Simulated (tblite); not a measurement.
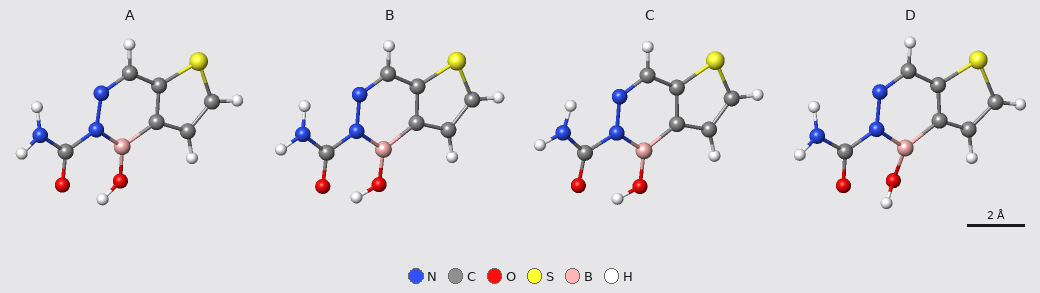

4 geometries from one relaxation of C$_{6}$H$_{6}$BN$_{3}$O$_{2}$S, in shuffled order. The picture is a ball-and-stick view, seen at a tilt.

Level of theory: GFN2-xTB geometry optimisation, gas phase in tblite 0.8.0. 

> Put them in the order of the run, from the start to the converged end.

D, A, B, C. They are steps 0, 7, 17, 60, at +49.6 kcal/mol, +7.19 kcal/mol, +1.56 kcal/mol relative to the last. The largest move after the best rigid fit is that of an H atom, 0.59 Å. By element the largest moves are H 0.59 Å, O 0.43 Å, N 0.24 Å, C 0.23 Å, B 0.13 Å, S 0.12 Å. Near-neighbour distances that change, for instance: C–S 1.889 → 1.722 Å, B–O 1.455 → 1.330 Å, C–C 1.343 → 1.415 Å, C–N 1.411 → 1.343 Å. Among the angles between lasting bonds that change: S–C–H 129.3° → 118.7°, S–C–C 102.8° → 113.1°, C–C–C 118.9° → 111.3°. Groups turn about B–O by about 50°. The energy falls by 49.6 kcal/mol in 60 geometry steps. Cost: 0.62 s on 1 thread of Arm Neoverse V1, with other jobs on the host.
